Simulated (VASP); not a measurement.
## Gap, carriers and strain in PbC

Aim: the gap of PbC, the masses at its band edges and their response to strain. The cell is generated by rule, not measured, and may not be a known phase.

Method: LDA; plane waves and PAW (Pb_d, C), in the first sound run; inputs show where later runs differ, in VASP 6.6.1.

The structure was built from a prototype and need not be the compound's stable phase.

## Step 1: The starting structure

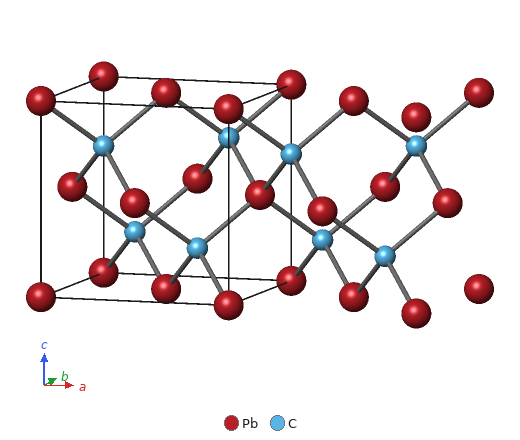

The starting structure, seen slightly off an axis (lead red, carbon blue). 2×1×1 cells are drawn. This picture shows the conventional cell, with its axes. Bonds to atoms that aren't drawn are left out. Some periodic images of atoms are drawn too.

## Step 2: Relaxation of the atoms

The cell is kept as given; the atoms are relaxed first, so that no residual force shifts the band edges.

File INCAR:

```
SYSTEM = PbC
PREC = Accurate
ENCUT = 520
EDIFF = 1E-06
NELM = 100
ISMEAR = 0
SIGMA = 0.02
LREAL = .FALSE.
ALGO = Normal
GGA = CA
NBANDS = 15
LORBIT = 11
LWAVE = .FALSE.
LCHARG = .FALSE.
KPAR = 4
IBRION = 2
NSW = 40
ISIF = 2
EDIFFG = -0.005
```

File POSCAR:

```
PbC
1.0
    0.0000000000      2.5980800000      2.5980800000
    2.5980800000      0.0000000000      2.5980800000
    2.5980800000      2.5980800000      0.0000000000
Pb C
1 1
Direct
    0.0000000000      0.0000000000      0.0000000000
    0.2500000000      0.2500000000      0.2500000000
```

File KPOINTS:

```
Automatic mesh
0
Gamma
10 10 10
0 0 0
```

The projector-augmented-wave data sets are Pb_d and C (LDA family, release 64).

Started as:

```console
$ mpirun -np 4 vasp_std
```

Log:

```text
[banner, memory and clock lines left out]
running    4 mpi-ranks, on    1 nodes
 distrk:  each k-point on    1 cores,    4 groups
 distr:  one band on    1 cores,    1 groups

 POSCAR found type information on POSCAR PbC
 POSCAR found :  2 types and       2 ions
 LDA part: xc-table for (Slater(with rela. corr.)+CA(PZ))
 , standard interpolation
 POSCAR, INCAR and KPOINTS ok, starting setup
 FFT: planning ... GRIDC
 FFT: planning ... GRID_SOFT
 FFT: planning ... GRID
 WAVECAR not read
 entering main loop
       N       E                     dE             d eps       ncg     rms          rms(c)
DAV:   1     0.136422477601E+03    0.13642E+03   -0.93005E+03  1432   0.141E+03
DAV:   2    -0.418778802548E+01   -0.14061E+03   -0.13435E+03  1564   0.347E+02
DAV:   3    -0.127642398526E+02   -0.85765E+01   -0.84974E+01  1676   0.879E+01
DAV:   4    -0.129797900778E+02   -0.21555E+00   -0.21543E+00  1760   0.153E+01
DAV:   5    -0.129885464669E+02   -0.87564E-02   -0.87561E-02  1960   0.300E+00    0.587E+00
DAV:   6    -0.114507645336E+02    0.15378E+01   -0.41837E+00  2168   0.254E+01    0.158E+00
DAV:   7    -0.114503680148E+02    0.39652E-03   -0.31635E-01  1508   0.402E+00    0.113E+00
DAV:   8    -0.114353301671E+02    0.15038E-01   -0.51504E-02  1957   0.250E+00    0.368E-01
DAV:   9    -0.114322015046E+02    0.31287E-02   -0.87585E-03  2157   0.126E+00    0.102E-01
DAV:  10    -0.114322392522E+02   -0.37748E-04   -0.70022E-04  1887   0.304E-01    0.146E-02
DAV:  11    -0.114322423884E+02   -0.31362E-05   -0.18073E-05  1958   0.519E-02    0.675E-03
DAV:  12    -0.114322420380E+02    0.35047E-06   -0.83711E-07  1293   0.982E-03
   1 F= -.11432242E+02 E0= -.11432227E+02  d E =-.114322E+02
 curvature:   0.00 expect dE= 0.000E+00 dE for cont linesearch  0.000E+00
 trial: gam= 0.00000 g(F)=  0.969E-47 g(S)=  0.000E+00 ort = 0.000E+00 (trialstep = 0.100E+01)
 search vector abs. value=  0.100E-09
 reached required accuracy - stopping structural energy minimisation
```

Wall time 4.6 s (4 MPI ranks of AMD EPYC 9R45, shared host); peak memory 0.53 GiB; 16 s of CPU time.

Lines that name or quote the potential files are left out of all logs, and their timing lines are given in words.

OUTCAR, selected parts (step 2):

```text
ion  position               nearest neighbor table
   1  0.000  0.000  0.000-   2 2.25   2 2.25   2 2.25   2 2.25
   2  0.250  0.250  0.250-   1 2.25   1 2.25   1 2.25   1 2.25

  LATTYP: Found a face centered cubic cell.
 ALAT       =     5.1961600000

 Subroutine GETGRP returns: Found 24 space group operations
 (whereof 24 operations were pure point group operations)

The static configuration has the point symmetry T_d .

 Found     47 irreducible k-points:

   k-points           NKPTS =     47   k-points in BZ     NKDIM =     47   number of bands    NBANDS=     15

   dimension x,y,z NGX =    28 NGY =   28 NGZ =   28
   dimension x,y,z NGXF=    56 NGYF=   56 NGZF=   56

   ENCUT  =  520.0 eV  38.22 Ry    6.18 a.u.   6.83  6.83  6.83*2*pi/ulx,y,z

   NELECT =      18.0000    total number of electrons

 k-points in reciprocal lattice and weights: Automatic mesh
   0.00000000  0.00000000  0.00000000       0.001
   0.10000000  0.00000000  0.00000000       0.008
   0.20000000  0.00000000  0.00000000       0.008
   0.30000000  0.00000000  0.00000000       0.008
   0.40000000  0.00000000  0.00000000       0.008
   0.50000000  0.00000000  0.00000000       0.004
   0.10000000  0.10000000  0.00000000       0.006
   0.20000000  0.10000000  0.00000000       0.024
   0.30000000  0.10000000  0.00000000       0.024
[...]
-0.30000000  0.40000000  0.20000000       0.024
  -0.30000000  0.50000000  0.20000000       0.012

 average (electrostatic) potential at core
       1 -89.7277       2 -51.7327

 E-fermi :   7.3962

 k-point     1 :       0.0000    0.0000    0.0000
  band No.  band energies     occupation
    ...
      6      -6.9612      2.00000
      7       6.4820      2.00000
      8       7.3901      1.33334
      9       7.3901      1.33334
     10       7.3901      1.33331
     11      12.9653      0.00000
     12      12.9653      0.00000
     13      12.9653      0.00000
     14      16.7826      0.00000
     15      19.9479      0.00000

 k-point     2 :       0.1000    0.0000    0.0000
  band No.  band energies     occupation
    ...
      5      -9.2956      2.00000
      6      -6.7902      2.00000
      7       5.5105      2.00000
      8       7.2336      2.00000
      9       7.2336      2.00000
     10       7.8849      0.00000
     11      12.4626      0.00000
     12      13.1541      0.00000
     13      13.1541      0.00000
     14      17.7442      0.00000
    ...

 k-point     3 :       0.2000    0.0000    0.0000
  band No.  band energies     occupation
    ...
      5      -9.2915      2.00000
      6      -6.2841      2.00000
      7       3.7885      2.00000
      8       6.8648      2.00000
      9       6.8648      2.00000
     10       8.2223      0.00000
     11      12.1904      0.00000
     12      13.5351      0.00000
     13      13.5351      0.00000
     14      17.5809      0.00000
    ...

  Total        0.4516667      0.4516667      0.4516667      0.0000000      0.0000000      0.0000000
  in kB       20.6319914     20.6319914     20.6319914      0.0000000      0.0000000      0.0000000
  external PRESSURE =      20.6319914 kB  Pullay stress =       0.0000000 kB

  energy-cutoff  :      520.00
  volume of cell :       35.07
      direct lattice vectors                 reciprocal lattice vectors
     0.000000000  2.598080000  2.598080000    -0.192449809  0.192449809  0.192449809
     2.598080000  0.000000000  2.598080000     0.192449809 -0.192449809  0.192449809
     2.598080000  2.598080000  0.000000000     0.192449809  0.192449809 -0.192449809

 POSITION                                       TOTAL-FORCE (eV/Angst)
 -----------------------------------------------------------------------------------
      0.00000      0.00000      0.00000        -0.000000     -0.000000     -0.000000
      1.29904      1.29904      1.29904         0.000000      0.000000      0.000000
 -----------------------------------------------------------------------------------
    total drift:                                0.000000      0.000000      0.000000

  FREE ENERGIE OF THE ION-ELECTRON SYSTEM (eV)
  ---------------------------------------------------
  free  energy   TOTEN  =       -11.4322420380 eV

  energy  without entropy=      -11.4322111855  energy(sigma->0) =      -11.43222661

 reached required accuracy - stopping structural energy minimisation

 total charge
# of ion       s       p       d       tot
------------------------------------------
    1        1.194   1.095   9.901  12.191
    2        0.867   1.411   0.000   2.278
--------------------------------------------------
tot          2.061   2.506   9.901  14.469

[... 3 further parts left out ...]
```

The run keeps the 24 symmetry operations of its start, so it cannot find a distortion of lower symmetry.

The forces vanish from the start, and no atom moves.

This step gave:

| Property | Result |
| --- | --- |
| SCF cycles | 12 |
| electrons | 18 |
| bands | 15 |
| irreducible k-points | 47 |
| symmetry operations | 24 |
| free energy (TOTEN) | -11.43 eV |
| Fermi energy | 7.396 eV |
| pressure | 2.063 GPa |
| metallic | yes |

## Step 3: Bands on a dense mesh

A dense even mesh and a path are solved together, since either alone can miss a band edge.

Changes to INCAR since step 2:

```diff
@@ -10,3 +10,3 @@
 GGA = CA
-NBANDS = 15
+NBANDS = 21
 LORBIT = 11
@@ -15,5 +15,2 @@
 KPAR = 4
-IBRION = 2
-NSW = 40
 ISIF = 2
-EDIFFG = -0.005
```

POSCAR is that of step 2.

File KPOINTS:

```
Automatic mesh
0
Gamma
14 14 14
0 0 0
```

File KPOINTS_OPT:

```
Line mode
24
Line-mode
Reciprocal
  0.00000000   0.00000000   0.00000000 GAMMA
  0.50000000   0.00000000   0.50000000 X

  0.50000000   0.00000000   0.50000000 X
  0.50000000   0.25000000   0.75000000 W

  0.50000000   0.25000000   0.75000000 W
  0.37500000   0.37500000   0.75000000 K

  0.37500000   0.37500000   0.75000000 K
  0.00000000   0.00000000   0.00000000 GAMMA

  0.00000000   0.00000000   0.00000000 GAMMA
  0.50000000   0.50000000   0.50000000 L

  0.50000000   0.50000000   0.50000000 L
  0.62500000   0.25000000   0.62500000 U

  0.62500000   0.25000000   0.62500000 U
  0.50000000   0.25000000   0.75000000 W

  0.50000000   0.25000000   0.75000000 W
  0.50000000   0.50000000   0.50000000 L

  0.50000000   0.50000000   0.50000000 L
  0.37500000   0.37500000   0.75000000 K

  0.62500000   0.25000000   0.62500000 U
  0.50000000   0.00000000   0.50000000 X
```

Started as:

```console
$ mpirun -np 4 vasp_std
```

Log:

```text
[... set-up lines as in an earlier step ...]
 entering main loop
       N       E                     dE             d eps       ncg     rms          rms(c)
DAV:   1     0.151094335014E+03    0.15109E+03   -0.84020E+03  4509   0.100E+03
DAV:   2    -0.846662236735E+00   -0.15194E+03   -0.13981E+03  4561   0.298E+02
DAV:   3    -0.126561775468E+02   -0.11810E+02   -0.11632E+02  5191   0.806E+01
DAV:   4    -0.129796183804E+02   -0.32344E+00   -0.32302E+00  5221   0.129E+01
DAV:   5    -0.129890701411E+02   -0.94518E-02   -0.94508E-02  5798   0.233E+00    0.587E+00
DAV:   6    -0.114604000873E+02    0.15287E+01   -0.30161E+00  7339   0.182E+01    0.160E+00
DAV:   7    -0.114515493796E+02    0.88507E-02   -0.23188E-01  5166   0.274E+00    0.112E+00
DAV:   8    -0.114356264750E+02    0.15923E-01   -0.36318E-02  6129   0.147E+00    0.354E-01
DAV:   9    -0.114333497466E+02    0.22767E-02   -0.48838E-03  6854   0.755E-01    0.103E-01
DAV:  10    -0.114334015862E+02   -0.51840E-04   -0.55960E-04  5737   0.187E-01    0.122E-02
DAV:  11    -0.114334011947E+02    0.39155E-06   -0.13438E-05  6191   0.369E-02    0.791E-03
DAV:  12    -0.114334009910E+02    0.20370E-06   -0.10872E-06  4809   0.695E-03
   1 F= -.11433401E+02 E0= -.11433395E+02  d E =-.112436E-04
 Start KPOINTS_OPT (optional k-point list driver)
k-point batch [1-104\240]
       N       E                     dE             ncg
DAV:   1     0.895645462858E+04   -0.44741E+05     4521
DAV:   2    -0.711292582424E+04   -0.16069E+05     4603
DAV:   3    -0.834068347951E+04   -0.12278E+04     5347
DAV:   4    -0.837353597971E+04   -0.32853E+02     5246
DAV:   5    -0.837455097938E+04   -0.10150E+01     5976
DAV:   6    -0.837458068459E+04   -0.29705E-01     5718
DAV:   7    -0.837458158466E+04   -0.90008E-03     6136
DAV:   8    -0.837458159626E+04   -0.11600E-04     4442
DAV:   9    -0.837458159671E+04   -0.44334E-06     3530
[...]
k-point batch [209-240\240]
       N       E                     dE             ncg
DAV:   1     0.519693470880E+05   -0.20641E+05     1388
DAV:   2     0.471991120303E+05   -0.47702E+04     1416
DAV:   3     0.468452112376E+05   -0.35390E+03     1632
DAV:   4     0.468357657167E+05   -0.94455E+01     1651
DAV:   5     0.468354664617E+05   -0.29925E+00     1970
DAV:   6     0.468354590957E+05   -0.73660E-02     1692
DAV:   7     0.468354588118E+05   -0.28385E-03     2040
DAV:   8     0.468354588102E+05   -0.16841E-05     1388
DAV:   9     0.468354588101E+05   -0.87821E-07     1102
```

Wall time 28 s (4 MPI ranks); peak memory 0.85 GiB; 1.8 min of CPU time.

From OUTCAR (step 3):

```text
The static configuration has the point symmetry T_d .

 Found    104 irreducible k-points:

   k-points           NKPTS =    104   k-points in BZ     NKDIM =    104   number of bands    NBANDS=     21

   NELECT =      18.0000    total number of electrons

 E-fermi :   7.3951

 k-point     1 :       0.0000    0.0000    0.0000
  band No.  band energies     occupation
    ...
      6      -6.9617      2.00000
      7       6.4813      2.00000
      8       7.3890      1.33334
      9       7.3890      1.33334
     10       7.3890      1.33331
     11      12.9652      0.00000
     12      12.9652      0.00000
     13      12.9652      0.00000
     14      16.7826      0.00000
     15      19.9480      0.00000
    ...

 k-point     2 :       0.0714    0.0000    0.0000
  band No.  band energies     occupation
    ...
      5      -9.2952      2.00000
      6      -6.8743      2.00000
      7       5.9087      2.00000
      8       7.3065      2.00000
      9       7.3065      2.00000
     10       7.7187      0.00000
     11      12.6517      0.00000
     12      13.0660      0.00000
     13      13.0660      0.00000
     14      17.3820      0.00000
    ...

  Total        0.4566393      0.4566393      0.4566393      0.0000000      0.0000000      0.0000000
  in kB       20.8591352     20.8591352     20.8591352      0.0000000      0.0000000      0.0000000
  external PRESSURE =      20.8591352 kB  Pullay stress =       0.0000000 kB

  FREE ENERGIE OF THE ION-ELECTRON SYSTEM (eV)
  ---------------------------------------------------
  free  energy   TOTEN  =       -11.4334009910 eV

  energy  without entropy=      -11.4333897474  energy(sigma->0) =      -11.43339537

 total charge
# of ion       s       p       d       tot
------------------------------------------
    1        1.194   1.095   9.901  12.191
    2        0.867   1.410   0.000   2.278
--------------------------------------------------
tot          2.062   2.506   9.901  14.469

[... 7 parts as in an earlier step ...]

[... 6 further parts left out ...]
```

Numbers from this step:

| Property | Result |
| --- | --- |
| bands | 21 |
| irreducible k-points | 104 |
| Fermi energy | 7.395 eV |
| pressure | 2.086 GPa |

Electronic bands along the path, in eV, zero at the Fermi level; # counts the bands kept:

| point | #1 | #2 | #3 | #4 | #5 | #6 | #7 |
| --- | --- | --- | --- | --- | --- | --- | --- |
| Γ | -0.91 | -0.01 | -0.01 | -0.01 | 5.57 | 5.57 | 5.57 |
| X | -8.74 | -3.19 | -3.19 | 1.44 | 2.40 | 8.04 | 9.66 |
| W | -8.67 | -4.21 | -3.81 | 3.82 | 4.19 | 6.24 | 7.74 |
| K | -8.42 | -4.54 | -2.64 | 2.29 | 3.99 | 7.70 | 8.49 |
| Γ | -0.91 | -0.01 | -0.01 | -0.01 | 5.57 | 5.57 | 5.57 |
| L | -8.17 | -1.33 | -1.33 | 0.73 | 5.91 | 6.39 | 6.39 |
| U | -8.42 | -4.54 | -2.64 | 2.29 | 3.99 | 7.70 | 8.49 |
| W | -8.67 | -4.21 | -3.81 | 3.82 | 4.19 | 6.24 | 7.74 |
| L | -8.17 | -1.33 | -1.33 | 0.73 | 5.91 | 6.39 | 6.39 |
| K | -8.42 | -4.54 | -2.64 | 2.29 | 3.99 | 7.70 | 8.49 |
| jump to U | -8.42 | -4.54 | -2.64 | 2.29 | 3.99 | 7.70 | 8.49 |
| X | -8.74 | -3.19 | -3.19 | 1.44 | 2.40 | 8.04 | 9.66 |

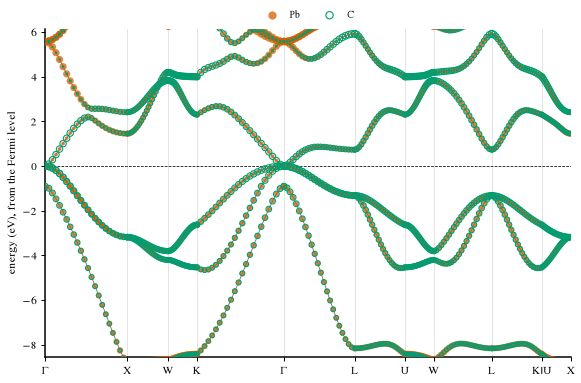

Electronic bands along the path; dots are coloured as in the legend, and their area grows with the weight.

Of the bands kept, 1 crosses the Fermi level on this path.

[end of part 1 of 3]

[Lines on the potential files, build, host, timing and source positions are cut from VASP's logs without a mark.]

[Logs are printed without paths, hosts, clocks, repeated set-up lines and the standing remarks that a program may print on its own settings, such as how far it seeks lower states.]

[Hosts, paths, dates, database ids (printed as entryN), source tags and the programs' standing remarks are cut or masked in the printed files.]

[In band tables of VASP the shares of atoms and orbitals are scaled to a sum of 1 inside the atoms' spheres.]
